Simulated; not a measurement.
A series of calculations on CH₉FOSi

### Relaxation

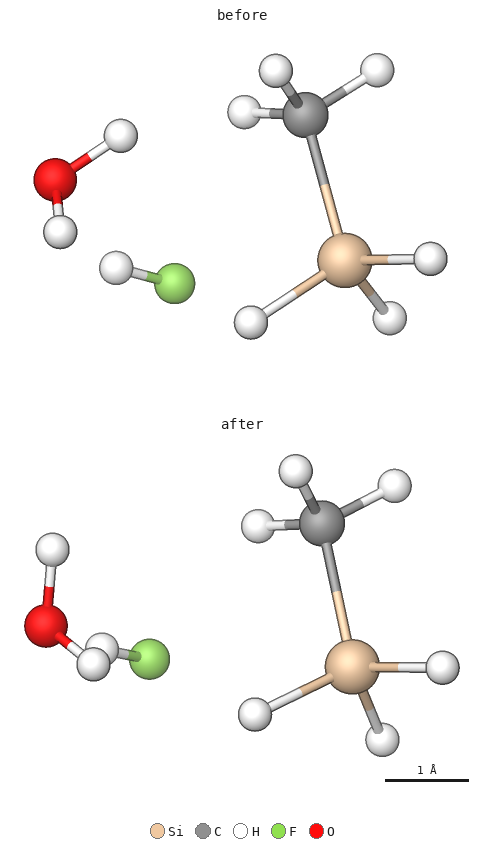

The structure of CH₉FOSi before (top) and after (bottom) a relaxation, at one scale.

Style: ball-and-stick. Shown at a tilt.

The run was meant to prepare an end point of a later path (reaction) calculation, from a guessed geometry; whether the relaxed structure still is that end point isn't judged here.

Method: UKS BHLYP-D4/6-31G* in the program. Settings: collinear spin; force threshold 0.03 eV/Å; at most 50 steps.

### Describe what moved and what it gained.

Over 15 accepted moves (17 points after the start) the energy falls by 5.91 kcal/mol. Largest force component: 0.91 eV/Å at the start, 0.027 eV/Å at the end. The line search rejected the trial steps at points 4, 11 of the run, counted from 0. An H atom moves most after the best rigid fit: 0.83 Å. Largest moves by element: H 0.83 Å, F 0.51 Å, O 0.49 Å, C 0.21 Å, Si 0.15 Å. Among the contacts that change: F–H 0.912 → 0.944 Å, H–Si 1.479 → 1.486 Å, H–O 0.964 → 0.959 Å. Among the angles between lasting bonds that change: C–Si–H 108.5° → 111.0°, Si–C–H 111.1° → 109.0°.

### Relaxation

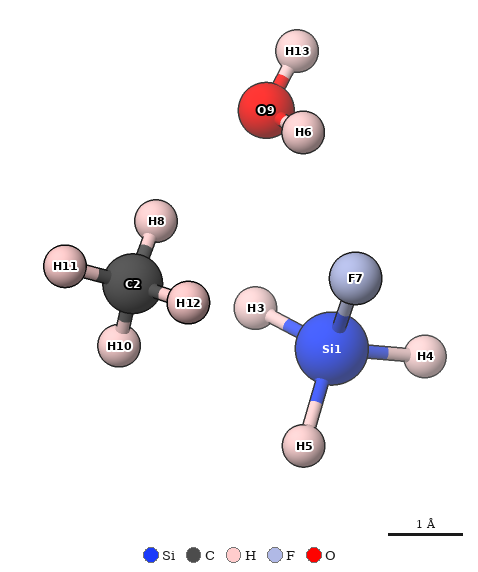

Starting structure of CH$_{9}$FOSi. The picture is a ball-and-stick view, seen at a tilt.

The run was meant to prepare an end point of a later path (reaction) calculation, from a guessed geometry; whether the relaxed structure still is that end point isn't judged here.

Computed with an electronic-structure code, UKS BHLYP-D4/6-31G*.

Input file:
```yaml
crystal:
  periodic: [false, false, false]
  atoms:
    - { symbol: Si, position_ang: [-0.51486, 1.657924, 0.0838] }
    - { symbol: C, position_ang: [1.593518, -0.704002, -0.246844] }
    - { symbol: H, position_ang: [-0.545006, 0.908676, -1.172361] }
    - { symbol: H, position_ang: [-1.710516, 2.526004, 0.181935] }
    - { symbol: H, position_ang: [0.709734, 2.480906, 0.186782] }
    - { symbol: H, position_ang: [-1.368271, -1.228729, 0.752518] }
    - { symbol: F, position_ang: [-0.556247, 0.680725, 1.409153] }
    - { symbol: H, position_ang: [0.63346, -1.143769, -0.469498] }
    - { symbol: O, position_ang: [-1.581978, -1.535658, -0.136313] }
    - { symbol: H, position_ang: [1.817557, 0.087532, -0.958792] }
    - { symbol: H, position_ang: [2.367757, -1.464928, -0.324763] }
    - { symbol: H, position_ang: [1.594195, -0.306912, 0.764188] }
    - { symbol: H, position_ang: [-2.439343, -1.95777, -0.070005] }
magnetization:
  spin_polarized: true
basis:
  gaussian: { orbitals: "6-31G*" }
hamiltonian:
  xc: { name: BHLYP }
  dispersion: d4
relax:
  f_tol: 0.03
  max_steps: 50
```

Launched with:
```bash
dft run input.yaml --threads 2 --pin off --max-ram 3072MiB --backend cpu --events-out ev --progress --plain --runs-dir out
```

**Predict the outcome.**

The energy falls by 17.3 kJ/mol in 21 accepted moves (24 points after the start). The largest force component goes from 0.99 to 0.018 eV/Å. The line search rejected the trial steps at points 2, 4, 15 of the run, counted from 0. The forces were under the threshold at step 18 (counted from 0), but the run went on from there. The atom that moves furthest after the best rigid fit is H5 (1.25 Å). Largest moves by element: H 1.25 Å, C 0.49 Å, O 0.45 Å, Si 0.34 Å, F 0.25 Å. Among the contacts that change: Si1–F7 1.647 → 1.614 Å, Si1–H4 1.481 → 1.470 Å, H6–O9 0.964 → 0.959 Å, C2–H8 1.079 → 1.085 Å. Among the angles between lasting bonds that change: H4–Si1–F7 105.9° → 109.3°, H3–Si1–H4 109.9° → 112.5°, H3–Si1–F7 112.7° → 110.2°.

Step by step:

| step | E − E(0), kJ/mol | largest force component, eV/Å | note |
| --- | --- | --- | --- |
| 0 | 0.00 | 0.9887 |  |
| 1 | -9.45 | 0.5934 |  |
| 2 | -8.13 | 1.0961 | rejected |
| 3 | -11.57 | 0.3058 |  |
| 4 | -11.14 | 0.8167 | rejected |
| 5 | -12.11 | 0.2222 |  |
| 6 | -12.58 | 0.1995 |  |
| 7 | -13.12 | 0.1106 |  |
| 8 | -13.62 | 0.1466 |  |
| 9 | -13.93 | 0.2966 |  |
| 10 | -14.49 | 0.2309 |  |
| 11 | -15.10 | 0.4419 |  |
| 12 | -15.91 | 0.2494 |  |
| 13 | -16.12 | 0.1808 |  |
| 14 | -16.73 | 0.1224 |  |
| 15 | -16.71 | 0.4567 | rejected |
| 16 | -16.93 | 0.0868 |  |
| 17 | -16.97 | 0.3613 |  |
| 18 | -17.15 | 0.0287 |  |
| 19 | -17.19 | 0.0379 |  |
| 20 | -17.24 | 0.0469 |  |
| 21 | -17.27 | 0.0537 |  |
| 22 | -17.29 | 0.0397 |  |
| 23 | -17.32 | 0.0215 |  |
| 24 | -17.33 | 0.0184 |  |

The structure at the end:

```xyz
13

Si   -0.8127    1.8014    0.1714
C     1.8179   -1.1256   -0.3633
H    -0.2186    1.3554   -1.0926
H    -2.2812    1.8493    0.1165
H    -0.3019    3.1437    0.5110
H    -1.0565   -0.9725    0.6591
F    -0.3544    0.8308    1.3773
H     0.8842   -1.5147   -0.7554
O    -1.5967   -1.0849   -0.1248
H     2.2806   -0.4831   -1.1068
H     2.4898   -1.9460   -0.1287
H     1.6192   -0.5502    0.5357
H    -2.4698   -1.3038    0.2004
```

The end point in the same view:

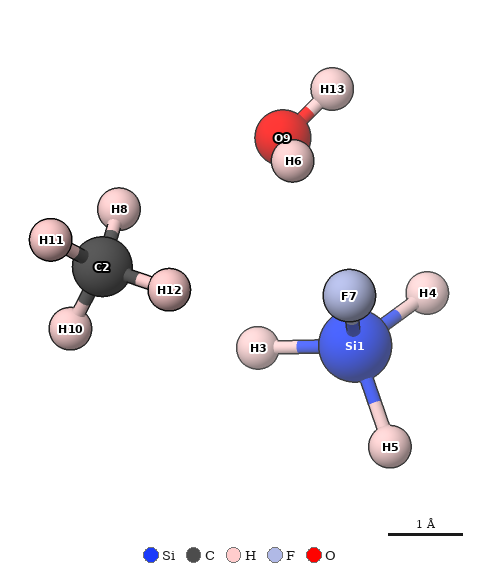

### Path

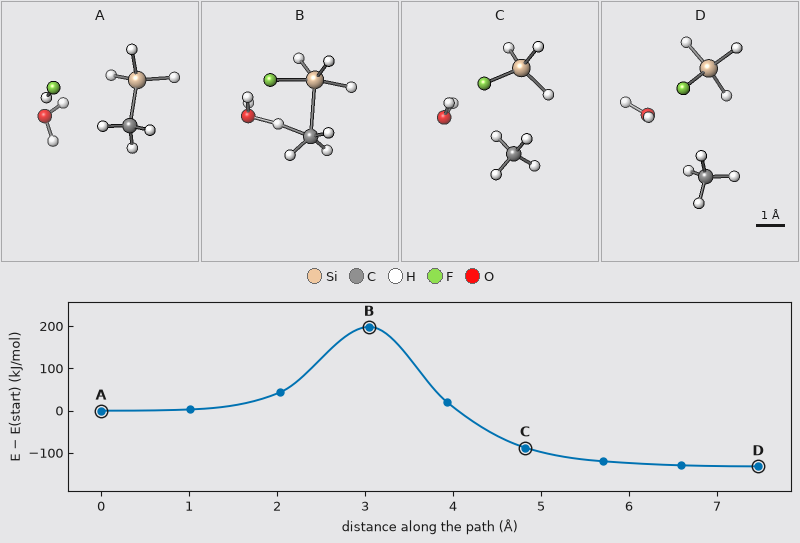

A search for the minimum-energy path of CH$_{9}$FOSi by the nudged elastic band. Images are numbered from 0 (start) to 8 (end). Frames A to D are images 0, 3, 5, 8. Style: ball-and-stick. Shown at a tilt.

Theory: UKS BHLYP-D4/6-31G* in the program. Run with 7 movable images; climbing image; force threshold 0.05 eV/Å; iteration limit 31; starting path through a guess of the saddle point.

> Describe the mechanism and the energy profile.

The energy climbs by 198.4 kJ/mol to image 3 and then falls by 330.1 kJ/mol, so the end point sits at −131.7 kJ/mol. Breaking: F–H (0.94 → 2.06 Å), H–O (0.96 → 2.60 Å), C–Si (1.87 → 3.97 Å). Forming: C–H (3.38 → 1.08 Å), H–O (1.67 → 0.96 Å), F–Si (3.35 → 1.61 Å). The band is converged. At the top, the vibrational analysis gives one imaginary mode (1252i cm⁻¹), as a transition state must have.

Cost: 14 min on 2 threads of Intel(R) Xeon(R) Platinum 8259CL CPU @ 2.50GHz (Skylake/Cascade Lake), on a shared host, peak memory 0.27 GiB.
